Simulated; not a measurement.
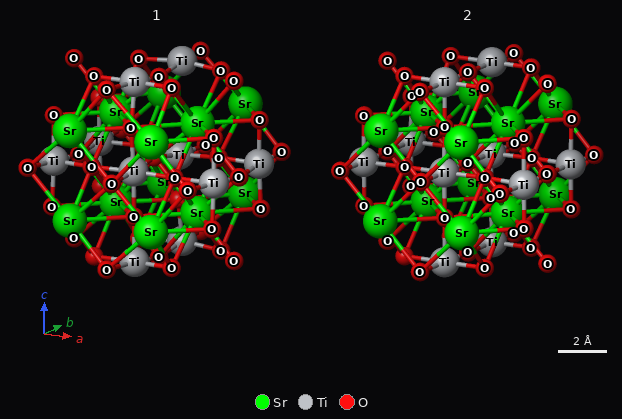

Two geometries of a defect cell of composition Sr8Ti8O23, drawn at one scale. One is the start of a relaxation, the other its converged end. The picture is a ball-and-stick view of the atoms within 5.8 Å of the atom that moves most (axes of the cell of the calculation), seen from a free direction.

All numbers below come from DFT, PBEsol, PAW, plane waves. Set-up: plane-wave cutoff 420 eV; k-point mesh 1 × 1 × 1; mesh shifted by (0.25, 0.25, 0.25); no spin polarisation; atoms relaxed in a fixed cell; force threshold 0.03 eV/Å; at most 80 steps.

> Which one is relaxed?

Structure 1 is the relaxed one. The atoms of the start lie slightly off their symmetric places, so part of the fall in energy undoes that. Over 13 geometry steps the energy falls by 0.491 eV per cell of the calculation. Largest force component: 1.1 eV/Å at the start, 0.029 eV/Å at the end. The largest move is that of an O atom, 0.24 Å roughly along [−1 0 2]. Largest moves by element: O 0.24 Å, Sr 0.11 Å, Ti 0.08 Å. The cell stays as it was. Among the contacts that change: O–Sr 2.757 → 3.054 Å, O–Sr 2.739 → 3.000 Å, O–Sr 2.757 → 2.549 Å, O–Sr 2.713 → 2.915 Å. Among the angles between lasting bonds that change: Ti–O–Ti 177.2° → 161.7°, Ti–O–Ti 178.6° → 165.3°, Ti–O–Ti 179.6° → 166.7°.

Limits of the set-up: the periodic images lie only 7.8 Å apart, so the values are limited by the cell's size.

Time and hardware: the PBEsol relaxation behind this (39 atoms in its input) took 6.3 s of wall time on one NVIDIA GB200 GPU, with 8 threads of Arm Neoverse V2. The command was `dft run in.yaml --threads 8 --pin off --max-ram 118750MiB --runs-dir r --events-out ev --progress --plain --backend cuda --devices 0, --max-vram 170GiB`. The host was shared, and the program was a development build.
